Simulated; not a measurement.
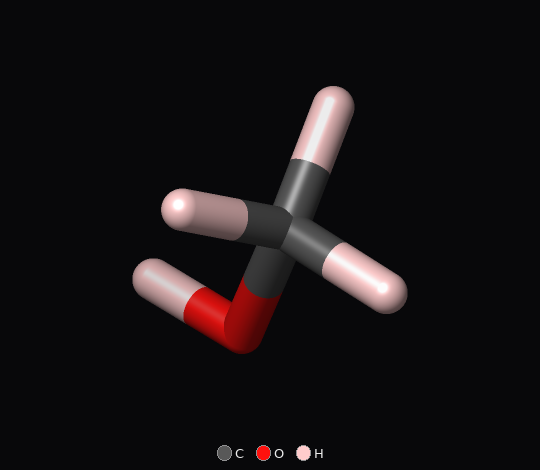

The structure as it stands in the input.

The calculation was set up as follows.

```yaml
crystal:
  periodic: [false, false, false]
  atoms:
    - {symbol: C, position_ang: [-0.088405, -0.207385, -0.275657]}
    - {symbol: O, position_ang: [-0.165048, 0.316454, 1.030096]}
    - {symbol: H, position_ang: [-0.864738, -0.968374, -0.360857]}
    - {symbol: H, position_ang: [0.878822, -0.683610, -0.479210]}
    - {symbol: H, position_ang: [-0.272722, 0.554405, -1.043432]}
    - {symbol: H, position_ang: [0.512080, 0.988520, 1.129060]}
basis:
  gaussian: {orbitals: "6-31G*"}
hamiltonian: {xc: {name: PBE}}
md: {timestep: 0.5 fs, n_steps: 20, ensemble: nvt_nose_hoover, temperature: 1500, initial_velocities: maxwell_boltzmann, seed: 423}
```

Command:

```sh
dft run in.yaml --threads 2 --pin off --events-out ev --progress --plain --max-ram 32768MiB --backend cpu
```

Result (its end):

```
mean field -3144.39134409 eV, -115.5542505503 hartree, gradient 2.0e-5 eV, S^2 0.000000; 0 other end points of the search recorded, 0 dependent functions left out
the calculation of the forces begins
reference -3144.39135940 eV, -115.5542511128 hartree; 9, 9 occupied and 29, 29 virtual orbitals, 486 factors
md step    19: t =     9.50 fs  T =   768.5 K  F+E_penalty+E_count = -3144.39134409 eV  E_kin = 0.397370 eV  conserved = -3143.99504236 eV  (26 SCF iters)
these checks for a lower state are left out or cut short: starts, cluster_reference, orbital_swaps, neighbouring_geometries, increment
486 factors; their error is unknown
mean field -3144.46103132 eV, -115.5568115087 hartree, gradient 1.7e-5 eV, S^2 0.000000; 0 other end points of the search recorded, 0 dependent functions left out
the calculation of the forces begins
reference -3144.46104667 eV, -115.5568120730 hartree; 9, 9 occupied and 29, 29 virtual orbitals, 486 factors
486 factors; their error is unknown
mean field -3144.46103132 eV, -115.5568115087 hartree, gradient 1.7e-5 eV, S^2 0.000000; 1 other end points of the search recorded, 0 dependent functions left out
the calculation of the forces begins
reference -3144.46104667 eV, -115.5568120730 hartree; 9, 9 occupied and 29, 29 virtual orbitals, 486 factors
md step    20: t =    10.00 fs  T =   904.2 K  F+E_penalty+E_count = -3144.46103132 eV  E_kin = 0.467523 eV  conserved = -3143.99481104 eV  (23 SCF iters)
Total energy: -3144.46104667 eV, -115.5568120730 hartree
Atom 0 at    -0.082508    -0.215604    -0.253206 Å, force    -1.807698     2.156492    -2.049301 eV/Å
Atom 1 at    -0.170137     0.315616     1.022661 Å, force    -1.482040    -1.418445     1.226632 eV/Å
Atom 2 at    -0.855188    -0.968238    -0.401498 Å, force    -0.314650    -0.278763    -0.043234 eV/Å
Atom 3 at     0.871934    -0.631962    -0.477548 Å, force     1.347581    -0.668508    -0.423248 eV/Å
Atom 4 at    -0.295575     0.692673    -0.997199 Å, force     0.362534    -1.809403     0.504385 eV/Å
Atom 5 at     0.542781     0.909712     0.972307 Å, force     1.894273     2.018628     0.784766 eV/Å
Dipole moment:     0.251108     0.076782    -0.215143 e Å
```

The calculation finished and met its thresholds.

The run behind this (6 atoms in its input) took 14 s of wall time on 2 threads (processor not recorded). The program was a development build.
